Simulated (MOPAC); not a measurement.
Run report: C2H2ClF2NSi, geometry relaxation (part 1 of 4)

System: C2H2ClF2NSi, SMILES FC(F)[SiH]1N=C1Cl.
Method: MNDOD, closed shell (MOPAC 23.2.5).

The atoms were displaced at random from an optimised geometry.

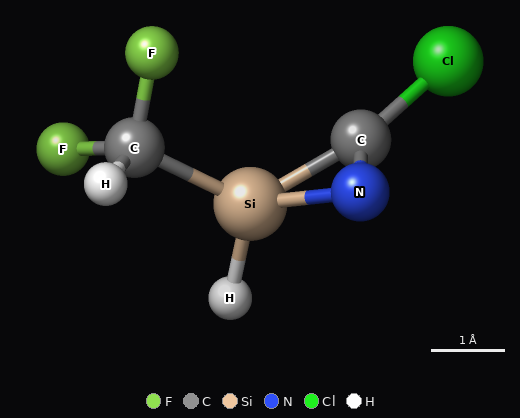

*The starting structure (ball-and-stick view, seen at a tilt).*

Bond lengths as drawn: C–Cl 1.72 Å, C–F 1.36 Å, C–H 1.10 Å, C–N 1.26 Å, C–Si 1.76 to 1.91 Å, H–Si 1.49 Å and N–Si 1.79 Å.

Input file (run.mop):
```
MNDOD BONDS DISP GNORM=0.05 GRADIENTS CYCLES=300 AUX(PRECISION=6) THREADS=1
C2H2ClF2NSi
FC(F)[SiH]1N=C1Cl
F      1.262704    -1.541126    -0.192102
C      0.024969    -1.399986     0.358902
F      0.106072    -1.721659     1.678511
Si    -0.538575     0.422686     0.196292
N     -0.455319     1.171134    -1.426729
C      0.419185     1.631998    -0.641301
Cl     1.637467     2.807706    -0.916239
H     -0.633249    -2.134405    -0.119275
H     -1.718039     0.714624     1.053985
```

Machine: 1 thread of Arm Neoverse N1, 16 GiB of memory available, shared host.

Command:
```bash
mopac run.mop
```

Output:
```
MOPAC v23.2.5
MNDOD CALCULATION RESULTS

 *  MNDOD      - The MNDOD Hamiltonian to be used
 *  THREADS=1  - MULTI-THREADING NOT USED
 *  CYCLES=    - DO A MAXIMUM OF 300 STEPS
 *  GNORM      - EXIT WHEN GRADIENT NORM DROPS BELOW 0.050
 *  AUX        - OUTPUT AUXILIARY INFORMATION
 *  GRADIENTS  - ALL GRADIENTS TO BE PRINTED
 *  DISP       - PRINT DISPERSION AND HYDROGEN BOND ENERGIES
 *  BONDS      - FINAL BOND-ORDER MATRIX TO BE PRINTED
MNDOD BONDS DISP GNORM=0.05 GRADIENTS CYCLES=300 AUX(PRECISION=6) THREADS=1
 C2H2ClF2NSi
 FC(F)[SiH]1N=C1Cl
   ATOM   CHEMICAL          X               Y               Z
  NUMBER   SYMBOL      (ANGSTROMS)     (ANGSTROMS)     (ANGSTROMS)

     1       F          1.26270400  *  -1.54112600  *  -0.19210200  *
     2       C          0.02496900  *  -1.39998600  *   0.35890200  *
     3       F          0.10607200  *  -1.72165900  *   1.67851100  *
     4      Si         -0.53857500  *   0.42268600  *   0.19629200  *
     5       N         -0.45531900  *   1.17113400  *  -1.42672900  *
     6       C          0.41918500  *   1.63199800  *  -0.64130100  *
     7      Cl          1.63746700  *   2.80770600  *  -0.91623900  *
     8       H         -0.63324900  *  -2.13440500  *  -0.11927500  *
     9       H         -1.71803900  *   0.71462400  *   1.05398500  *

          CARTESIAN COORDINATES

    NO.       ATOM           X           Y           Z

     1         F          1.2627     -1.5411     -0.1921
     2         C          0.0250     -1.4000      0.3589
     3         F          0.1061     -1.7217      1.6785
     4        Si         -0.5386      0.4227      0.1963
     5         N         -0.4553      1.1711     -1.4267
     6         C          0.4192      1.6320     -0.6413
     7        Cl          1.6375      2.8077     -0.9162
     8         H         -0.6332     -2.1344     -0.1193
     9         H         -1.7180      0.7146      1.0540

           Empirical Formula: C2 H2 N F2 Si Cl  =     9 atoms

      MOLECULAR POINT GROUP   :   C1

      RHF CALCULATION, NO. OF DOUBLY OCCUPIED LEVELS = 20

          Geometry optimization using EF

          DIAGONAL MATRIX USED AS START HESSIAN
```

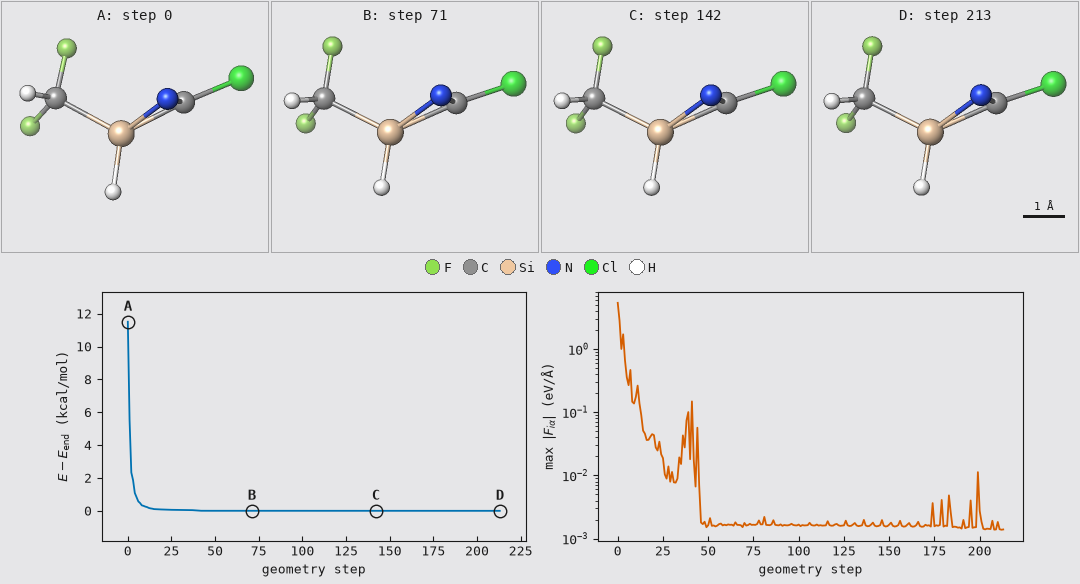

*Frames of the relaxation (ball-and-stick view, seen at a tilt) above the curves, on which the letters mark them (steps are counted from 0).*

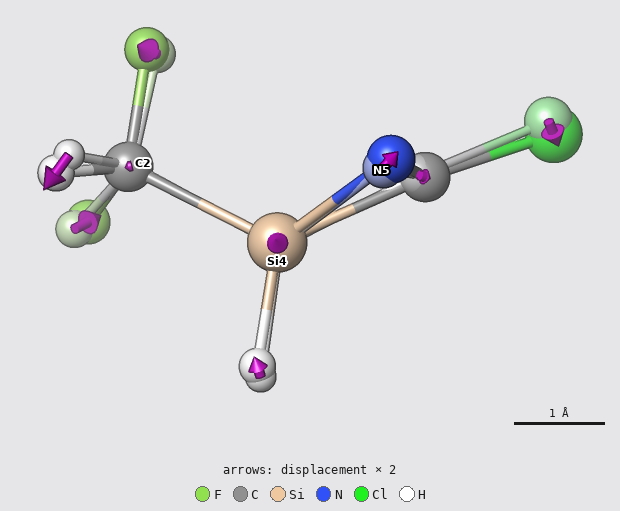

*Start (faint) and end (solid) with the displacements as pink arrows, magnified 2 times (ball-and-stick view, seen at a tilt). The two geometries are laid on each other by the best rigid fit.*

The energy falls by 11.5 kcal/mol in 213 geometry steps. Largest force component: 5.4 eV/Å at the start, 0.0014 eV/Å at the end. H8 moves most after the best rigid fit: 0.25 Å. By element the largest moves are H 0.25 Å, F 0.24 Å, Cl 0.19 Å, Si 0.15 Å, N 0.13 Å, C 0.08 Å. Distances before and after: Si4–H9 1.487 → 1.402 Å, Si4–C6 1.755 → 1.832 Å, N5–C6 1.263 → 1.336 Å, C2–H8 1.096 → 1.140 Å. Among the angles that change: N5–Si4–H9 118.5° → 124.2°, C2–Si4–N5 117.5° → 121.6°, Si4–C2–H8 115.1° → 111.3°. (Atoms are counted from 1 in the order of the input.)

```
 CYCLE:     1 TIME:   0.016 TIME LEFT:  2.00D  GRAD.:   253.634 HEAT: -31.83236
 CYCLE:     2 TIME:   0.016 TIME LEFT:  2.00D  GRAD.:   136.623 HEAT: -37.81116
 CYCLE:     3 TIME:   0.000 TIME LEFT:  2.00D  GRAD.:    53.133 HEAT: -41.00920
 CYCLE:     4 TIME:   0.016 TIME LEFT:  2.00D  GRAD.:    71.569 HEAT: -41.47454
 CYCLE:     5 TIME:   0.016 TIME LEFT:  2.00D  GRAD.:    33.666 HEAT: -42.25503
 CYCLE:     6 TIME:   0.008 TIME LEFT:  2.00D  GRAD.:    18.088 HEAT: -42.51803
 CYCLE:     7 TIME:   0.008 TIME LEFT:  2.00D  GRAD.:    12.855 HEAT: -42.76762
 CYCLE:     8 TIME:   0.008 TIME LEFT:  2.00D  GRAD.:    22.431 HEAT: -42.86569
 CYCLE:     9 TIME:   0.008 TIME LEFT:  2.00D  GRAD.:     7.013 HEAT: -43.00749
 CYCLE:    10 TIME:   0.008 TIME LEFT:  2.00D  GRAD.:     8.314 HEAT: -43.03877
[... 194 lines of further cycles ...]
 CYCLE:   205 TIME:   0.008 TIME LEFT:  2.00D  GRAD.:     0.071 HEAT: -43.34148
 CYCLE:   206 TIME:   0.008 TIME LEFT:  2.00D  GRAD.:     0.070 HEAT: -43.34148
 CYCLE:   207 TIME:   0.008 TIME LEFT:  2.00D  GRAD.:     0.072 HEAT: -43.34148
 CYCLE:   208 TIME:   0.008 TIME LEFT:  2.00D  GRAD.:     0.092 HEAT: -43.34143
 CYCLE:   209 TIME:   0.008 TIME LEFT:  2.00D  GRAD.:     0.073 HEAT: -43.34146
 CYCLE:   210 TIME:   0.008 TIME LEFT:  2.00D  GRAD.:     0.073 HEAT: -43.34146
 CYCLE:   211 TIME:   0.008 TIME LEFT:  2.00D  GRAD.:     0.099 HEAT: -43.34135
 CYCLE:   212 TIME:   0.008 TIME LEFT:  2.00D  GRAD.:     0.070 HEAT: -43.34144
 CYCLE:   213 TIME:   0.000 TIME LEFT:  2.00D  GRAD.:     0.071 HEAT: -43.34144
 CYCLE:   214 TIME:   0.016 TIME LEFT:  2.00D  GRAD.:     0.071 HEAT: -43.34145

 HEAT OF FORMATION IS ESSENTIALLY STATIONARY

 -------------------------------------------------------------------------------
 MNDOD BONDS DISP GNORM=0.05 GRADIENTS CYCLES=300 AUX(PRECISION=6) THREADS=1
 C2H2ClF2NSi
 FC(F)[SiH]1N=C1Cl

     GEOMETRY OPTIMISED USING EIGENVECTOR FOLLOWING (EF).
     SCF FIELD WAS ACHIEVED

                              MNDOD CALCULATION

          FINAL HEAT OF FORMATION =        -43.34145 KCAL/MOL =    -181.34062 KJ/MOL

          TOTAL ENERGY            =     -41499.93366 KCAL/MOL = ELECTRONIC ENERGY + CORE-CORE REPULSION
          ENERGY OF ATOMS         =      41456.59221 KCAL/MOL
                              SUM =        -43.34145 KCAL/MOL
          DISPERSION ENERGY       =          0.00000 KCAL/MOL
                              SUM =        -43.34145 KCAL/MOL = FINAL HEAT OF FORMATION

          TOTAL ENERGY            =      -1799.57216 EV
          ELECTRONIC ENERGY       =      -5232.47922 EV
          CORE-CORE REPULSION     =       3432.90705 EV
          COSMO AREA              =        150.90 SQUARE ANGSTROMS
          COSMO VOLUME            =        143.77 CUBIC ANGSTROMS

          GRADIENT NORM           =          0.07062          =       0.02354 PER ATOM
          IONIZATION POTENTIAL    =         10.220734 EV
          HOMO LUMO ENERGIES (EV) =        -10.221 -0.432
          NO. OF FILLED LEVELS    =         20
          MOLECULAR WEIGHT        =        141.5798         POINT GROUP:  C1

          MOLECULAR DIMENSIONS (Angstroms)

            Atom       Atom       Distance
            H     8   Cl     7     5.71542
            H     9    F     1     3.81519
            F     3    N     5     3.33501

          SCF CALCULATIONS        =        225

          WALL-CLOCK TIME         =      1.563 SECONDS
          COMPUTATION TIME        =      1.296 SECONDS

       FINAL  POINT  AND  DERIVATIVES

   PARAMETER     ATOM    TYPE            VALUE        GRADIENT
      1          1  F    CARTESIAN X     1.139794      0.007518  KCAL/ANGSTROM
      2          1  F    CARTESIAN Y    -1.697638      0.011851  KCAL/ANGSTROM
      3          1  F    CARTESIAN Z    -0.276191      0.012052  KCAL/ANGSTROM
      4          2  C    CARTESIAN X    -0.004453     -0.002796  KCAL/ANGSTROM
      5          2  C    CARTESIAN Y    -1.441986     -0.005958  KCAL/ANGSTROM
      6          2  C    CARTESIAN Z     0.416543     -0.003954  KCAL/ANGSTROM
      7          3  F    CARTESIAN X     0.304233     -0.022471  KCAL/ANGSTROM
      8          3  F    CARTESIAN Y    -1.586089     -0.018979  KCAL/ANGSTROM
      9          3  F    CARTESIAN Z     1.738349     -0.000081  KCAL/ANGSTROM
     10          4 Si    CARTESIAN X    -0.621458      0.003461  KCAL/ANGSTROM
     11          4 Si    CARTESIAN Y     0.377867      0.006398  KCAL/ANGSTROM
     12          4 Si    CARTESIAN Z     0.091891      0.016491  KCAL/ANGSTROM
     13          5  N    CARTESIAN X    -0.403128     -0.017977  KCAL/ANGSTROM
     14          5  N    CARTESIAN Y     1.186314      0.010337  KCAL/ANGSTROM
     15          5  N    CARTESIAN Z    -1.530380      0.011754  KCAL/ANGSTROM
     16          6  C    CARTESIAN X     0.454968      0.000008  KCAL/ANGSTROM
     17          6  C    CARTESIAN Y     1.673048     -0.001452  KCAL/ANGSTROM
     18          6  C    CARTESIAN Z    -0.629438     -0.002754  KCAL/ANGSTROM
     19          7 Cl    CARTESIAN X     1.640489      0.006091  KCAL/ANGSTROM
     20          7 Cl    CARTESIAN Y     2.875970     -0.009952  KCAL/ANGSTROM
     21          7 Cl    CARTESIAN Z    -0.809498     -0.025317  KCAL/ANGSTROM
     22          8  H    CARTESIAN X    -0.799967      0.007816  KCAL/ANGSTROM
     23          8  H    CARTESIAN Y    -2.206102      0.002581  KCAL/ANGSTROM
     24          8  H    CARTESIAN Z     0.130029     -0.032168  KCAL/ANGSTROM
     25          9  H    CARTESIAN X    -1.674954      0.018349  KCAL/ANGSTROM
     26          9  H    CARTESIAN Y     0.655658      0.005174  KCAL/ANGSTROM
     27          9  H    CARTESIAN Z     0.974473      0.023977  KCAL/ANGSTROM

   ATOM   CHEMICAL          X               Y               Z
  NUMBER   SYMBOL      (ANGSTROMS)     (ANGSTROMS)     (ANGSTROMS)

     1       F          1.13979401  *  -1.69763848  *  -0.27619064  *
     2       C         -0.00445252  *  -1.44198558  *   0.41654308  *
     3       F          0.30423259  *  -1.58608882  *   1.73834904  *
     4      Si         -0.62145775  *   0.37786678  *   0.09189066  *
     5       N         -0.40312799  *   1.18631393  *  -1.53037956  *
     6       C          0.45496842  *   1.67304841  *  -0.62943828  *
     7      Cl          1.64048859  *   2.87596996  *  -0.80949795  *
     8       H         -0.79996677  *  -2.20610158  *   0.13002918  *
     9       H         -1.67495370  *   0.65565774  *   0.97447277  *

                             CARTESIAN COORDINATES

   1    F        1.139794014    -1.697638481    -0.276190638
   2    C       -0.004452525    -1.441985580     0.416543075
   3    F        0.304232591    -1.586088823     1.738349043
   4   Si       -0.621457746     0.377866783     0.091890657
   5    N       -0.403127985     1.186313925    -1.530379563
   6    C        0.454968425     1.673048412    -0.629438282
   7   Cl        1.640488588     2.875969964    -0.809497948
   8    H       -0.799966769    -2.206101584     0.130029179
   9    H       -1.674953704     0.655657735     0.974472774

           Empirical Formula: C2 H2 N F2 Si Cl  =     9 atoms

      MOLECULAR POINT GROUP   :   C1

                  EIGENVALUES
 -49.96852 -44.21329 -38.37552 -26.16579 -24.52321 -19.65754 -19.34484 -19.12199
 -18.20670 -16.89563 -16.35947 -15.97805 -15.43756 -15.23579 -14.80147 -14.26810
 -12.58999 -11.77684 -11.07886 -10.22073  -0.43223  -0.27668  -0.16530   1.55152
   1.81711   2.14767   2.35812   3.54841   3.69150   4.78948  11.28629  11.83690
  12.63382  12.89169  13.10273  19.60984  19.61174  19.65658  19.70854  20.43172

              NET ATOMIC CHARGES AND DIPOLE CONTRIBUTIONS

  ATOM NO.   TYPE          CHARGE      No. of ELECS.   s-Pop       p-Pop       d-Pop
    1          F          -0.214041        7.2140     1.87823     5.33581
    2          C           0.185367        3.8146     1.24514     2.56949
    3          F          -0.220217        7.2202     1.87897     5.34124
    4         Si           0.759605        3.2404     1.01052     1.87374     0.35613
    5          N          -0.285109        5.2851     1.80007     3.48504
    6          C          -0.166986        4.1670     1.35171     2.81528
    7         Cl           0.061994        6.9380     1.93624     4.95574     0.04602
    8          H           0.057033        0.9430     0.94297
    9          H          -0.177646        1.1776     1.17765
 DIPOLE           X         Y         Z       TOTAL
 POINT-CHG.    -1.879     0.244     0.715     2.025
 HYBRID         0.156    -0.474     0.517     0.719
 SUM           -1.723    -0.230     1.232     2.131

          ATOMIC ORBITAL ELECTRON POPULATIONS

     Atom    s        px        py        pz      x^2-y^2     xz        z^2       yz        xy
    1  F   1.87823   1.57145   1.95260   1.81177
    2  C   1.24514   0.80151   1.08770   0.68028
    3  F   1.87897   1.93962   1.96751   1.43411
    4 Si   1.01052   0.61086   0.57773   0.68515   0.07179   0.06849   0.08541   0.05900   0.07145
    5  N   1.80007   1.10631   1.14014   1.23859
    6  C   1.35171   0.84891   0.86363   1.10274
    7 Cl   1.93624   1.50172   1.48801   1.96601   0.00829   0.00527   0.00641   0.00532   0.02074
    8  H   0.94297
    9  H   1.17765

          BONDING CONTRIBUTION OF EACH M.O.

  0.9741  0.6898  1.4622  1.0513  1.2985  1.2036  1.0838  1.0764  0.9129  1.0780
  0.1057  0.2380  1.3718  0.9028  1.0264  1.6622  1.2723  0.5851  0.7024  1.2585
 -1.8291 -1.8934 -1.8944 -1.5870 -1.8069 -1.6981 -1.8873 -1.7429 -1.9568 -1.9345
 -0.0853 -0.1913 -0.3636 -0.3917 -0.4739 -0.0006 -0.0012 -0.0281 -0.0362 -0.1536

            (VALENCIES)   BOND ORDERS

     1  F     (1.065)     2  C 0.925     4 Si 0.071     3  F 0.043     8  H 0.021

     2  C     (3.684)     1  F 0.925     3  F 0.918     8  H 0.917     4 Si 0.871     9  H 0.023     5  N 0.018
                          6  C 0.011

     3  F     (1.059)     2  C 0.918     4 Si 0.070     1  F 0.043     8  H 0.021

     4 Si     (4.150)     5  N 1.156     6  C 0.943     9  H 0.914     2  C 0.871     7 Cl 0.093     1  F 0.071
                          3  F 0.070     8  H 0.032

     5  N     (3.020)     6  C 1.709     4 Si 1.156     7 Cl 0.116     2  C 0.018     9  H 0.015

     6  C     (3.739)     5  N 1.709     7 Cl 1.062     4 Si 0.943     2  C 0.011

     7 Cl     (1.273)     6  C 1.062     5  N 0.116     4 Si 0.093

     8  H     (0.997)     2  C 0.917     4 Si 0.032     3  F 0.021     1  F 0.021

     9  H     (0.968)     4 Si 0.914     2  C 0.023     5  N 0.015

 *                    *
 * JOB ENDED NORMALLY *
 *                    *

 TOTAL JOB TIME:             1.56 SECONDS

 == MOPAC DONE ==
```

Trajectory as extended XYZ (Å, eV, eV/Å), 85 of the 214 frames kept, from step=0 to step=213:
```
9
Properties=species:S:1:pos:R:3:forces:R:3 step=0 energy=-1.38038
F     1.2627   -1.5411   -0.1921    0.5121  -0.0032   0.1903
C     0.0250   -1.4000    0.3589    0.6659   0.2255   0.4465
F     0.1061   -1.7217    1.6785    0.4089  -0.0805   0.5759
Si   -0.5386    0.4227    0.1963   -2.9766  -1.2412   2.8127
N    -0.4553    1.1711   -1.4267   -4.0073  -1.4761  -5.1870
C     0.4192    1.6320   -0.6413    5.3968   3.8206   2.5905
Cl    1.6375    2.8077   -0.9162   -0.0457  -0.0261   0.1078
H    -0.6332   -2.1344   -0.1193   -1.2927  -0.8906  -0.8788
H    -1.7180    0.7146    1.0540    1.3387  -0.3285  -0.6578
9
Properties=species:S:1:pos:R:3:forces:R:3 step=3 energy=-1.79851
F     1.2692   -1.5472   -0.1755    0.2946   0.0003   0.1066
C     0.0321   -1.4271    0.3795   -0.5470   0.6963  -1.6960
F     0.1277   -1.7385    1.6753    0.2601  -0.5996   1.7147
Si   -0.5980    0.4279    0.2051   -0.2022  -0.7048  -0.0579
N    -0.4797    1.1702   -1.4501   -0.0876   0.1428  -0.5852
C     0.4481    1.6550   -0.6316    0.7128   0.8108   0.0085
Cl    1.6634    2.8284   -0.9273   -0.4033  -0.3889   0.1089
H    -0.6644   -2.1531   -0.1629   -0.1002   0.0470   0.1494
H    -1.6823    0.7004    1.0415    0.0728  -0.0039   0.2511
9
Properties=species:S:1:pos:R:3:forces:R:3 step=5 energy=-1.84376
F     1.2722   -1.5467   -0.1735   -0.1678   0.0814   0.2075
C     0.0241   -1.4156    0.3680    0.2238  -0.1938   0.0434
F     0.1325   -1.7451    1.6890    0.0315  -0.0348  -0.1142
Si   -0.6001    0.4168    0.2003   -0.1212   0.0687  -0.3581
N    -0.4781    1.1804   -1.4542    0.0928   0.1251  -0.1116
C     0.4545    1.6686   -0.6342   -0.2823  -0.1804   0.1232
Cl    1.6596    2.8215   -0.9265    0.1351   0.1516  -0.0093
H    -0.6684   -2.1524   -0.1583   -0.1086   0.0380   0.0951
H    -1.6795    0.7008    1.0528    0.1968  -0.0557   0.1240
9
Properties=species:S:1:pos:R:3:forces:R:3 step=8 energy=-1.86498
F     1.2691   -1.5455   -0.1624    0.0140  -0.0173  -0.0255
C     0.0263   -1.4240    0.3811   -0.1466   0.0423   0.0172
F     0.1496   -1.7601    1.6963   -0.0340   0.0860  -0.0008
Si   -0.6218    0.4102    0.1657    0.0805  -0.1134   0.0680
N    -0.4780    1.2100   -1.4642   -0.0255   0.0198  -0.0633
C     0.4496    1.6763   -0.6230   -0.0175   0.0188  -0.0710
Cl    1.6676    2.8219   -0.9282   -0.0279   0.0061   0.0864
H    -0.6877   -2.1545   -0.1268    0.0420  -0.0147   0.0042
H    -1.6448    0.6873    1.0884    0.1149  -0.0276  -0.0154
9
Properties=species:S:1:pos:R:3:forces:R:3 step=10 energy=-1.86831
F     1.2639   -1.5484   -0.1709   -0.1375   0.0056   0.1234
C     0.0214   -1.4212    0.3831    0.1640  -0.1742  -0.0440
F     0.1512   -1.7471    1.7019   -0.0250   0.0805  -0.1412
Si   -0.6111    0.4048    0.1636   -0.0971   0.1120   0.0222
N    -0.4840    1.2082   -1.4713    0.0277   0.0149   0.0129
C     0.4468    1.6744   -0.6340   -0.0645  -0.0536  -0.0068
Cl    1.6668    2.8214   -0.9157   -0.0076   0.0430   0.0277
H    -0.6859   -2.1587   -0.1239   -0.0151  -0.0054   0.0656
H    -1.6332    0.6828    1.0922    0.1551  -0.0229  -0.0596
```
